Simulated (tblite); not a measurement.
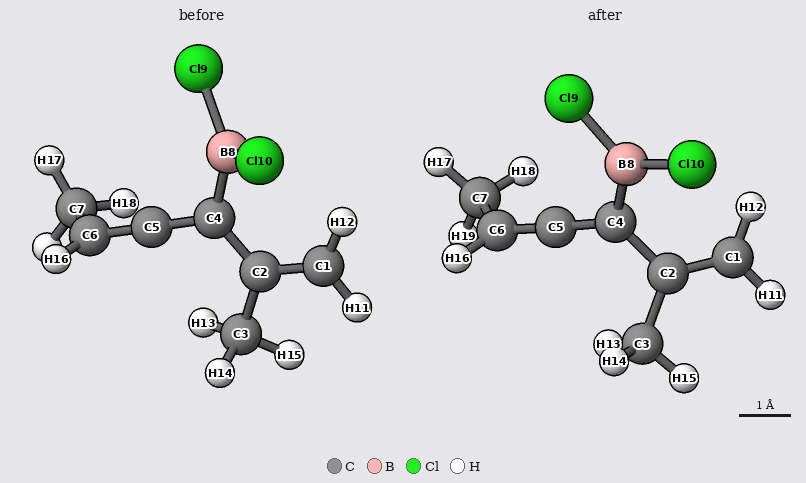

The structure of C$_{7}$H$_{9}$BCl$_{2}$ before (left) and after (right) a relaxation, at one scale.

The picture is a ball-and-stick view, seen at a tilt.

These are results of GFN2-xTB geometry optimisation, gas phase in tblite 0.8.0, not measurements. 

### What changed between the two?

The atom that moves furthest after the best rigid fit is Cl9 (1.29 Å). Largest moves by element: Cl 1.29 Å, H 0.90 Å, C 0.57 Å, B 0.40 Å. Near-neighbour distances that change, for instance: B8–Cl10 1.848 → 1.721 Å, B8–Cl9 1.830 → 1.729 Å, C2–C4 1.433 → 1.486 Å, C6–H16 1.037 → 1.083 Å. Bond angles that change, for instance: C7–C6–H16 127.8° → 115.8°, C5–C6–C7 114.5° → 124.5°, C3–C2–C4 124.0° → 115.7°. Groups turn about C4–B8 by about 40°, C2–C4 by about 35°, C2–C3 by about 25°. The energy falls by 0.854 eV in 159 geometry steps.

The GFN2-xTB geometry optimisation behind this (19 atoms in its input) took 1.4 s of wall time on one thread of Arm Neoverse V2, with a peak memory of 0.18 GiB. The host was shared, so the time is rough.
